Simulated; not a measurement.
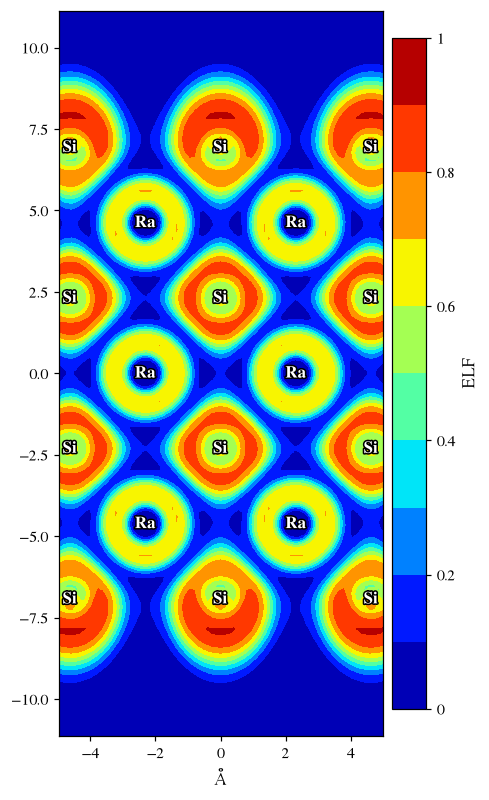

Figure 1: Ra₃Si₁₁ (slab). Electron localisation function on the (100) plane of the calculation cell, a cut from vacuum to vacuum.

Built by placing these elements on a known structure type; not relaxed (largest force 0.4 eV/Å).

Method: DFT PBE, scalar-relativistic, plane waves, PAW.

The calculation's input:

```
crystal:
  lattice:
    - [4.6217062683, 0.0, 0.0]
    - [0.0, 4.6217062683, 0.0]
    - [0.0, 0.0, 28.8651188049]
  atoms:
    - { symbol: Si, position: [0.5, 0.0, 0.2598291748] }
    - { symbol: Si, position: [0.0, 0.5, 0.2598291748] }
    - { symbol: Ra, position: [0.0, 0.0, 0.3398861165] }
    - { symbol: Si, position: [0.5, 0.5, 0.3398861165] }
    - { symbol: Si, position: [0.5, 0.0, 0.4199430583] }
    - { symbol: Si, position: [0.0, 0.5, 0.4199430583] }
    - { symbol: Ra, position: [0.0, 0.0, 0.5] }
    - { symbol: Si, position: [0.5, 0.5, 0.5] }
    - { symbol: Si, position: [0.5, 0.0, 0.5800569417] }
    - { symbol: Si, position: [0.0, 0.5, 0.5800569417] }
    - { symbol: Ra, position: [0.0, 0.0, 0.6601138835] }
    - { symbol: Si, position: [0.5, 0.5, 0.6601138835] }
    - { symbol: Si, position: [0.5, 0.0, 0.7401708252] }
    - { symbol: Si, position: [0.0, 0.5, 0.7401708252] }
basis:
  ecutwfc: 600
  ecutrho_ratio: 5
kpoints:
  mp_grid: { grid: [8, 8, 1] }
hamiltonian:
  xc: pbe
scf:
  occupations: { method: gaussian, width: 0.1 }
output:
  forces: true
  eigenvalues: true
  write_density: true
  write_potential: true
  elf: true
  volumetric_format: npy
efield:
  axis: 3
  dipole_correction: true
  ramp_width: 0.04
```

Command:

```sh
dft run input.yaml --threads 2 --pin off --max-ram 5632MiB --backend cpu --events-out ev --progress --plain --runs-dir out
```

> Read the bonding off the picture.

The section cuts through Si and Ra sites. Ra–Si (3.27 Å): the ELF peaks at about 0.75 in the valence shell of Si, 0.9 Å from its nucleus, and drops to about 0.15 between the two atoms. The features right at Ra lie inside the PAW spheres, where the map follows smoothed inner orbitals and isn't to be read closely.

Time and hardware: the PBE single point behind this (14 atoms in its input) needed 86 s of wall time on 2 threads of Arm Neoverse V1, with a peak memory of 2.5 GiB. The host was shared with other jobs. The program was a development build.
